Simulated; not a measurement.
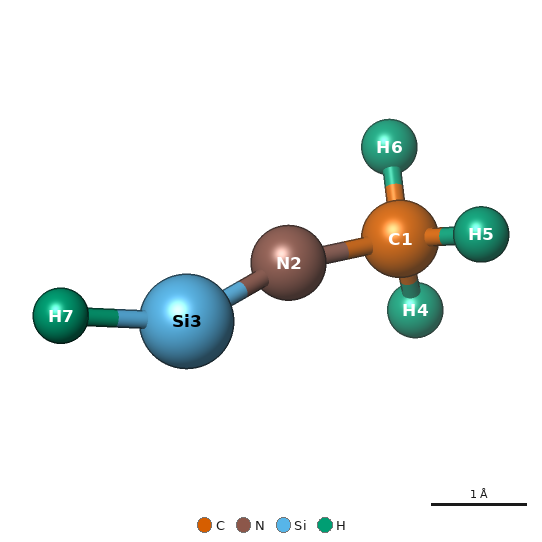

Atoms carry their numbers in the input. State: charge +1, singlet. Computed geometry: PBE0-D4/def2-TZVP optimisation. No frequency run is at hand to confirm it as a minimum.

List the bonds and their lengths.

```csv
bond,length (Å)
C1–N2,1.410
C1–H4,1.092
C1–H5,1.092
C1–H6,1.097
N2–Si3,1.524
Si3–H7,1.473
```

The PBE0-D4/def2-TZVP run behind this (7 atoms in its input) took 29 s (wall time) on 2 threads of Intel Xeon Platinum 8259CL. The host was shared, and the program was a development build.
